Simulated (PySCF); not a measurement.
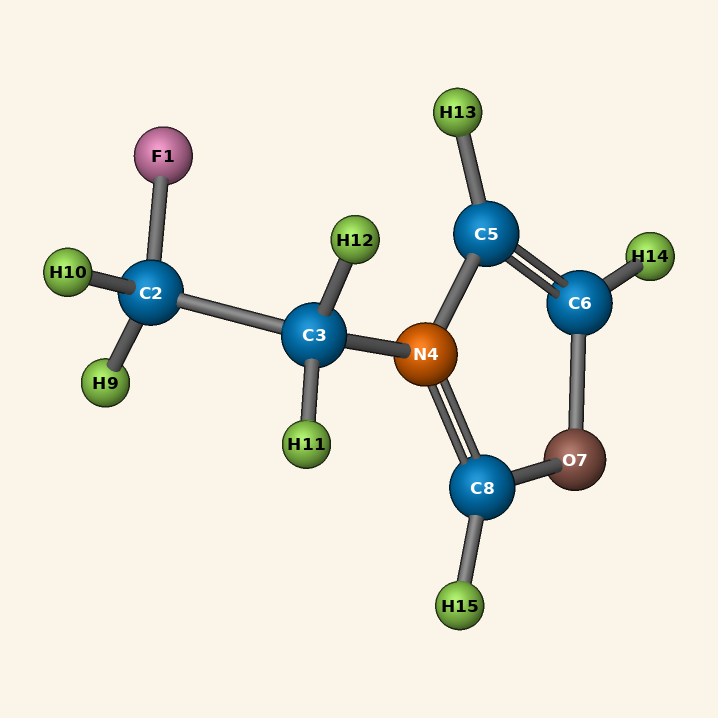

The questions are on isotropic NMR shieldings of the H atoms. State: charge +1, singlet. Geometry: an end point of a reaction path computed with GFN2-xTB. Method: GIAO PBE0/pcSseg-1 NMR shielding, non-relativistic, gas phase (PySCF 2.14.0).

Which H atom is the most shielded (lowest chemical shift)?

Answer. H11 (27.21 ppm).

Which H atom is the least shielded (highest chemical shift)?

Answer. H15 (22.94 ppm).

How wide is the range of H shifts?

Answer. 4.27 ppm.

Give the isotropic NMR shieldings of the H atoms atom by atom.

```
atom  σ (ppm)
  H9    26.73
 H10    26.08
 H11    27.21
 H12    26.78
 H13    23.47
 H14    23.09
 H15    22.94
```

Cost: the PBE0/pcSseg-1 NMR shielding run behind this (15 atoms in its input) took 19 s of wall time on one thread of Intel Xeon Platinum 8581C, with a peak memory of 0.76 GiB. The host was shared, so the time is rough.
